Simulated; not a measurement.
# The band structure of 2H-WS₂ bilayer, 3R (AB)

2H-WS₂ bilayer, 3R (AB); a = 3.018 Å in the plane. These bands were calculated with the RPBE functional (a plane-wave cutoff of 420 eV and 18 × 18 × 1 k-points). Zero is the top of the valence band.

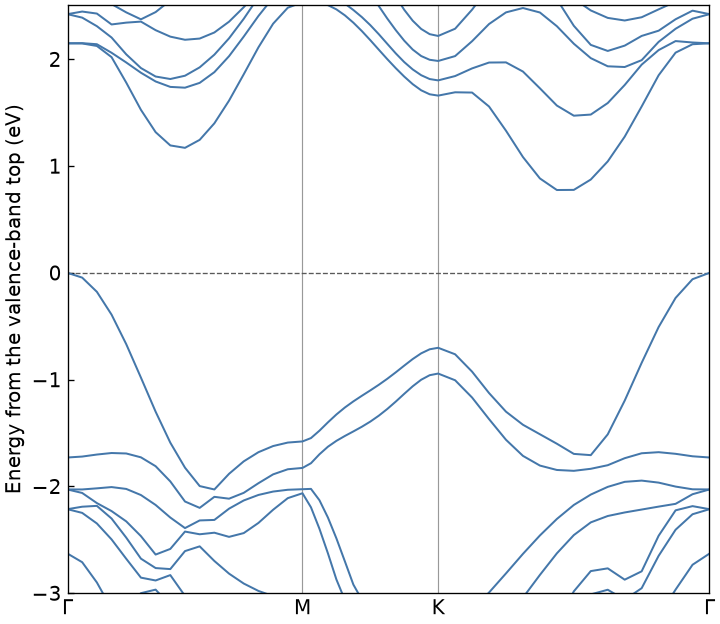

Along this path the valence-band top lies at Γ and the conduction-band bottom between K and Γ (about 44 % of the way from K). The gap between them is 0.78 eV and indirect; the smallest vertical gap is 2.15 eV, at Γ. Spin–orbit coupling is left out.

```
point  highest filled (eV)  lowest empty (eV)  difference (eV)
    Γ                 0.00               2.15             2.15
    M                −1.58               2.53             4.11
    K                −0.70               1.66             2.36
```

Some of these levels lie outside the frame of the plot.

Run time: 27 s on 4 threads of Arm Neoverse V1, shared host (SCF, bands and DOS, RPBE-D3(BJ), WS2, 6 atoms, k-mesh 18×18×1, cutoff 420 eV).
